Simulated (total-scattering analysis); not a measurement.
# Liquid Mo: neighbours and angles

Liquid Mo at 3580 K, in a periodic box of 600 atoms; classical molecular dynamics, SNAP potential (Zuo et al., J. Phys. Chem. A 124, 731 (2020)). The density is 10.44 g/cm³, the mean pressure 40.1 GPa. All curves are averages over 8.0 ps. How it was made: 600 atoms placed at random at 9.37 g/cm³, melted at 3910 K for 8 ps, cooled at 100 K/ps.

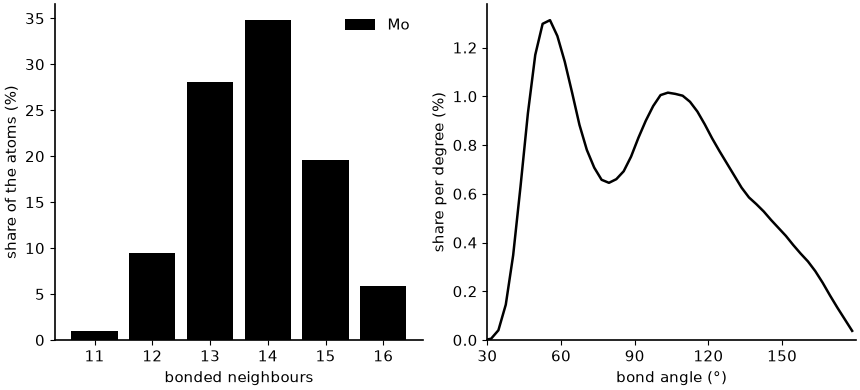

Two atoms count as bonded up to 3.76 Å for Mo–Mo, the first minimum of their pair function. 35 % of the Mo atoms have 14 neighbours (13.84 on average). The angles between two bonds at an atom cluster around 55° and 104°. An angle near 60° belongs to three atoms that are all neighbours of one another, as in dense packings.

Values given without a source come from calculations.

The run (LAMMPS, dynamics of 13213 steps in all, Mo, 600 atoms) took 8.6 min on 1 thread of Arm Neoverse V1, shared host.
